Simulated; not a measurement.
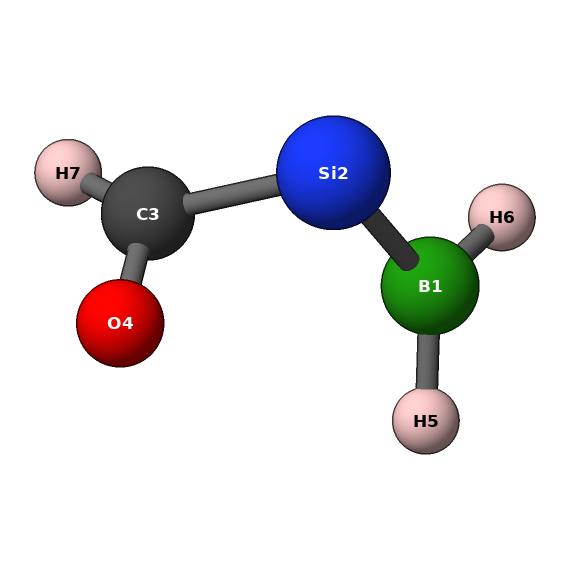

The questions are on Mulliken charges. The geometry was computed by an optimisation with PBE0-D4/def2-TZVP. No frequency run is at hand to confirm it as a minimum. Properties computed with RKS PBE0-D4/def2-TZVP.

Give the Mulliken charges atom by atom.

```json
{"atom": "B1", "value (e)": "−0.11"}
{"atom": "Si2", "value (e)": "0.10"}
{"atom": "C3", "value (e)": "0.04"}
{"atom": "O4", "value (e)": "−0.24"}
{"atom": "H5", "value (e)": "0.05"}
{"atom": "H6", "value (e)": "0.03"}
{"atom": "H7", "value (e)": "0.12"}
```

Mulliken values depend strongly on the basis set and can even reverse the polarity of a bond.

Time and hardware: the PBE0-D4/def2-TZVP run behind this (7 atoms in its input) needed 36 s (wall time) on 2 threads of Arm Neoverse V1. The host was shared, so the time is rough. The program was a development build.
